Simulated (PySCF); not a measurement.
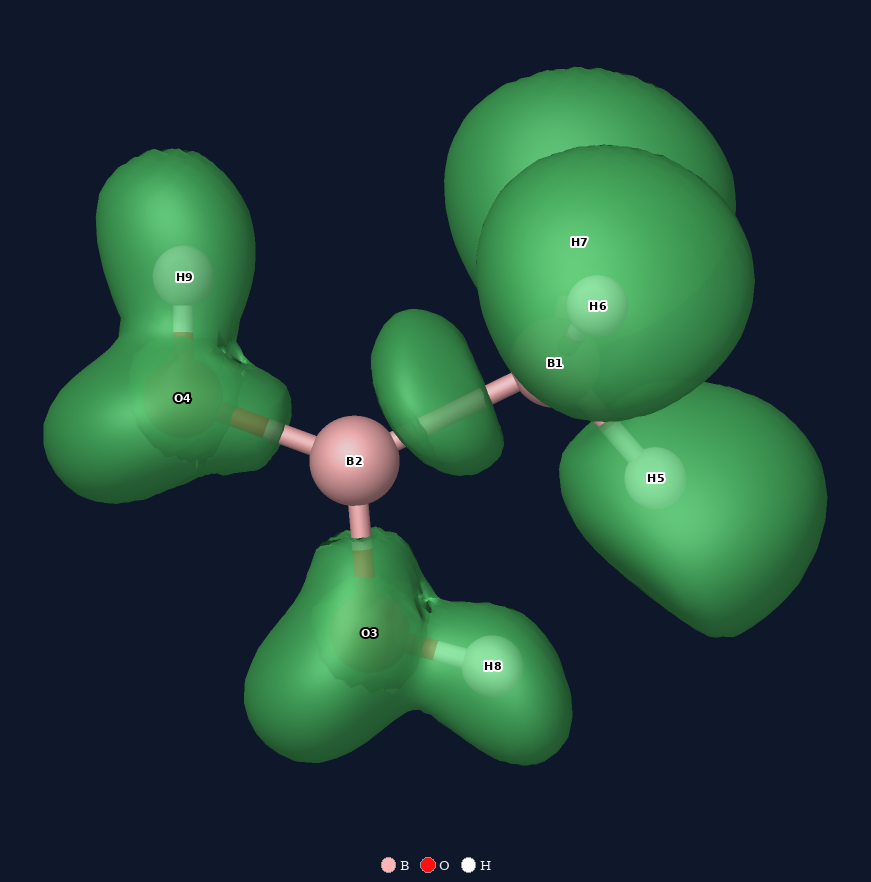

B$_{2}$H$_{5}$O$_{2}$ (SMILES [BH3-]B(O)O) (charge −1). Isosurface of the electron localisation function at 0.75 (green), seen across its widest extent. Only the valence region is drawn (cores and ρ < 0.01 e/Å³ removed).

Geometry: GFN2-xTB, MD frame at 250 fs, 300 K.

Computed with PBE0/pcSseg-1, SCF density, gas phase, non-relativistic (PySCF 2.14.0).

```yaml
atoms:
  - { symbol: B, position_ang: [0.9452, -0.5418, 0.5841] }
  - { symbol: B, position_ang: [-0.6356, -0.1299, 0.0027] }
  - { symbol: O, position_ang: [-1.3388, -1.2421, -0.2943] }
  - { symbol: O, position_ang: [-1.2306, 1.0839, -0.4409] }
  - { symbol: H, position_ang: [0.9769, -1.7401, 0.5698] }
  - { symbol: H, position_ang: [1.0893, -0.2999, 1.7641] }
  - { symbol: H, position_ang: [1.9411, -0.0314, 0.0209] }
  - { symbol: H, position_ang: [-0.8489, -2.0448, 0.0091] }
  - { symbol: H, position_ang: [-0.6250, 1.7966, -0.3321] }
```

> Describe the localisation domains.

The surface consists of one region between bonded B–B atoms (shared pairs), three regions around hydrogen nuclei and two joined regions spread over several atoms (H, O), in which their bonds and any lone pairs are merged.

Values along some short contacts:
B–O (1.35 Å): the ELF peaks at about 0.90 between the atoms: a short, strongly polar bond. B–B (1.73 Å): the ELF peaks at about 1 between the atoms (localised, covalent bonding).

Time and hardware: the PBE0/pcSseg-1 NMR shielding run behind this (9 atoms in its input) took 18 s of wall time on one thread of Intel Xeon at 2.5 GHz, with a peak memory of 0.43 GiB. The host was shared with other jobs, which can slow a run.
